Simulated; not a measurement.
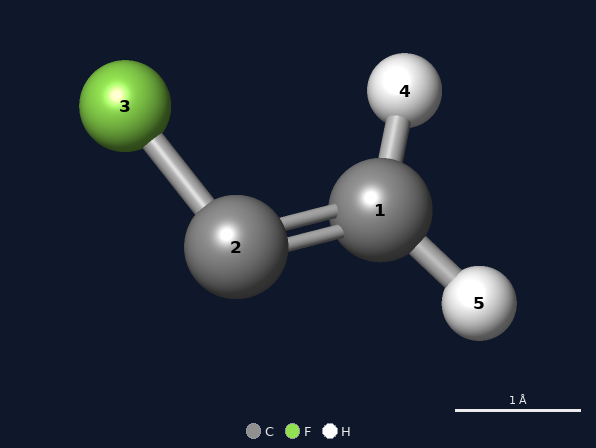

State: charge −1, singlet. Computed geometry: PBE0-D4/def2-TZVPD optimisation. No frequency run is at hand to confirm it as a minimum.

Give the bond lengths.

| bond | length (Å) | order |
| --- | --- | --- |
| C1–C2 | 1.347 | double |
| C1–H4 | 1.097 | single |
| C1–H5 | 1.087 | single |
| C2–F3 | 1.440 | single |

The PBE0-D4/def2-TZVPD relaxation behind this (5 atoms in its input) took 8.5 s on 2 threads of Arm Neoverse V2. The host was shared, and the program was a development build.
